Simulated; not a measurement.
System: ZrSnI6.

Input

```
crystal:
  lattice:
    - [3.6801715605, 2.1247480379, 6.7337111582]
    - [-3.6801715605, 2.1247480379, 6.7337111582]
    - [0.0, -4.2494960854, 6.7337111552]
  atoms:
    - { symbol: Zr, position: [0.0, 0.0, 0.0] }
    - { symbol: Sn, position: [0.5, 0.5, 0.5] }
    - { symbol: I, position: [0.588087132, 0.2284006375, -0.0573337392] }
    - { symbol: I, position: [0.2284006375, -0.0573337392, 0.588087132] }
    - { symbol: I, position: [1.0573337392, 0.411912868, 0.7715993625] }
    - { symbol: I, position: [0.7715993625, 1.0573337392, 0.411912868] }
    - { symbol: I, position: [0.411912868, 0.7715993625, 1.0573337392] }
    - { symbol: I, position: [-0.0573337392, 0.588087132, 0.2284006375] }
kpoints:
  mp_grid: { grid: [6, 6, 6] }
  band_path:
    path:
      - [0.0, 0.0, 0.0]
      - [-0.5, -0.5, -0.5]
      - [-0.5, -0.2330432126, -0.7669567874]
      - [-0.2330432126, 0.2330432126, -0.5]
      - [0.0, 0.0, -0.5]
      - [0.0, 0.3665216063, -0.3665216063]
      - [-0.3665216063, 0.0, -0.6334783937]
      - [-0.5, 0.0, -0.5]
    npoints: 1
hamiltonian:
  xc: r2scan
  dispersion: rvv10
scf:
  occupations: { method: fermi_dirac, width: 0.03 }
  n_extra_bands: 6
output:
  forces: true
  stress: true
  eigenvalues: true
  write_density: true
  write_potential: true
  elf: true
  volumetric_format: npy
```

Command:

```sh
dft run input.yaml --threads 4 --pin off --max-ram 4608MiB --backend cpu --events-out ev --progress --plain --runs-dir out
```

Below, planes, directions and counts refer to the conventional cell (a = 7.36 Å, b = 7.36 Å, c = 20.20 Å, α = 90.00°, β = 90.00°, γ = 120.00°).

Space group R-3; a cell that goes back to a database of computed crystals (as listed there, or changed since), not necessarily the ambient phase; started from the KCrF6-148 prototype, which need not be the ambient phase.

Theory: DFT, r2SCAN+rVV10, plane waves, PAW.

Q: What can the converged valence pseudo-density and electron localisation function tell about the bonding?

A: Zr–I (2.86 Å): ρ at the midpoint is about 0.37 e/Å³; the ELF is about 0.55 at the midpoint.
Sn–I (3.16 Å): the density is about 0.22 e/Å³ at the midpoint; the ELF is about 0.45 at the midpoint and 0.30 at its lowest between the atoms.

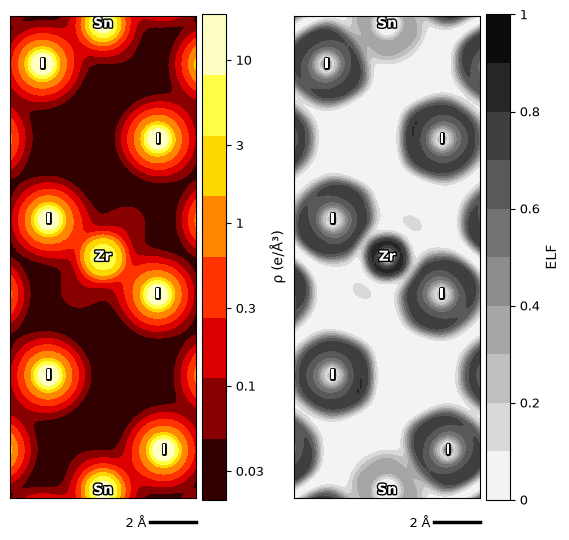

Computed valence pseudo-density and electron localisation function on the (100) plane of the conventional cell, in this order. 

Core electrons are frozen (PAW), and the valence fields are smoothed inside the atomic spheres.

The r2SCAN+rVV10 single point behind this (8 atoms in its input) took 69 s (wall time) on 4 threads of Arm Neoverse V1, with a peak memory of 2.8 GiB. The host was shared with other jobs. The program was a development build.
